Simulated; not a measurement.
# CaTa2: one candidate structure

Aim: relax CaTa2 from this start, cubic Laves (C15) type (Fd-3m, No. 227), and see where it ends.

Program: an electronic-structure code. Level of theory: DFT PBE, scalar-relativistic, plane waves, PAW. These are calculated values, not measurements.

## 1. The structure to begin with

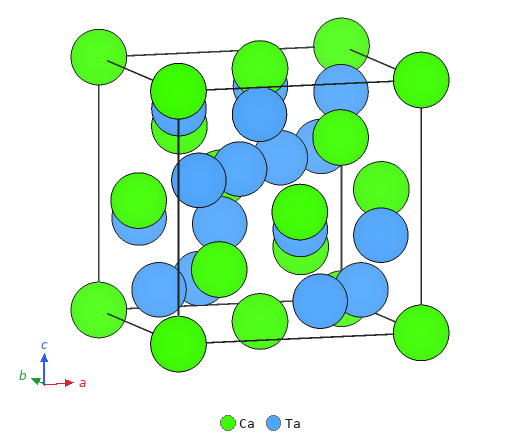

The starting structure, seen slightly off an axis (calcium green, tantalum blue). Atoms on the faces are drawn again on the opposite ones. The cell drawn here is the conventional one.

Coordinates:

```
CELL_PARAMETERS angstrom
0.00000 3.96019 3.96019
3.96019 0.00000 3.96019
3.96019 3.96019 0.00000
ATOMIC_POSITIONS crystal
Ca 0.00000 0.00000 0.00000
Ca 0.25000 0.25000 0.25000
Ta 0.62500 0.62500 0.62500
Ta 0.12500 0.62500 0.62500
Ta 0.62500 0.62500 0.12500
Ta 0.62500 0.12500 0.62500
```

This is candidate A: cubic Laves (C15) type (Fd-3m, No. 227).

## 2. A first look at the start (candidate A)

The input, input.yaml:

```yaml
crystal:
  lattice:
    - [0.0, 3.9601895087, 3.9601895087]
    - [3.9601895087, 0.0, 3.9601895087]
    - [3.9601895087, 3.9601895087, 0.0]
  atoms:
    - { symbol: Ca, position: [0.0, 0.0, 0.0] }
    - { symbol: Ca, position: [0.25, 0.25, 0.25] }
    - { symbol: Ta, position: [0.625, 0.625, 0.625] }
    - { symbol: Ta, position: [0.125, 0.625, 0.625] }
    - { symbol: Ta, position: [0.625, 0.625, 0.125] }
    - { symbol: Ta, position: [0.625, 0.125, 0.625] }
basis:
  ecutwfc: 420
kpoints:
  mp_grid: { grid: [4, 4, 4] }
hamiltonian:
  xc: pbe
scf:
  occupations: { method: gaussian, width: 0.1 }
  lower_state_search: "off"
output:
  forces: true
  stress: true
  eigenvalues: true
```

Started as:

```bash
$ dft run input.yaml --threads 1 --pin off --max-ram 2560MiB --backend cpu --events-out ev --progress --plain --runs-dir out
```

The log of the run, cut to the lines that bear on the results:

```text
Warning: RAYON_NUM_THREADS=1 ignored (pool sized by the plan → 1); use --threads N
[...]
Pseudopotentials: kind: paw
Pseudopotential: Ca, paw, valence charge 10, recommended cutoff 420 eV (normal), Ca.paw
Pseudopotential: Ta, paw, valence charge 13, recommended cutoff 420 eV (normal), Ta.paw
Functional definition: PBE
[...]
Crystal: 6 atoms, lattice volume = 124.216 Å³
Basis set: ecut = 420 eV, 2421 PW (Γ), exchange–correlation on 80×80×80 points (8 copies of the dense FFT grid, shifted against one another)
Bands: 44, of which v1, the nominal top of the filled ones, is band 36 counted from 1 (35 counted from 0)
Symmetry: 48 space group operations
Space group: Fd-3m (ITA 227), of the structure as read, at distance tolerance 5.0e-5 Å
[...]
SCF converged after 6 iterations
Free energy (F): -43358.836057 eV
[...]
E sigma→0 (E₀):  -43358.825038 eV
Entropy (-TS):   -0.022038 eV (-3.673 meV/atom)
Fermi energy:    14.391905 eV
[...]
--- Forces (eV/Å), atoms counted from 1 ---
  atom   1  Ca    -0.00000000     0.00000000    -0.00000000
  atom   2  Ca    -0.00000000     0.00000000     0.00000000
  atom   3  Ta     0.00000000    -0.00000000     0.00000000
  atom   4  Ta     0.00000000    -0.00000000     0.00000000
  atom   5  Ta     0.00000000    -0.00000000    -0.00000000
  atom   6  Ta     0.00000000    -0.00000000     0.00000000
[...]
--- Stress (GPa, compression-positive) ---
       12.970591      -0.000000       0.000000
       -0.000000      12.970591      -0.000000
        0.000000      -0.000000      12.970591
  P = ⅓ Tr σ = 12.9706 GPa (129.706 kbar)
--- Band table (eV; the first three rows and the last of 8) ---
[...]
```

It took 1.4 s on 1 thread of Intel Xeon 6975P-C (Granite Rapids), shared host; peak memory 0.4 GiB.

The probe gives pressure 13.0 GPa, largest force 0.00 eV/Å, gap on this mesh none (metal). With stress or forces this large, a rough relaxation on a coarse mesh goes ahead of the careful one.

[end of part 1 of 3]
